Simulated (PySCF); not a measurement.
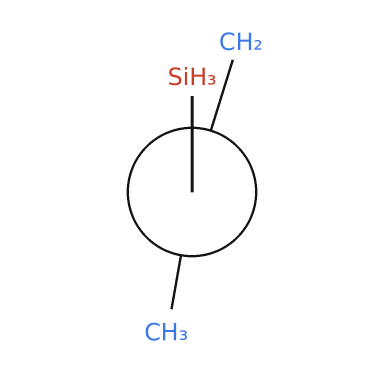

A Newman projection along the S–C bond, sulfur in front; angles are drawn as computed, but eclipsed bonds slightly apart. Geometry: an end point of a reaction path computed with GFN2-xTB.

Question: Which molecule is it?

Answer: C3H8SSi, C=C(C)S[SiH3]

Question: What is the torsion angle from the front SiH3 to the back CH3? The sign is positive where the front bond must turn clockwise to cover the back bond.

Answer: −170°, antiperiplanar (anti).

Run time: the PBE0/pcSseg-1 NMR shielding run behind this (13 atoms in its input) took 9.9 s of wall time on one thread of Arm Neoverse V2, with a peak memory of 0.69 GiB. The host was shared with other jobs.
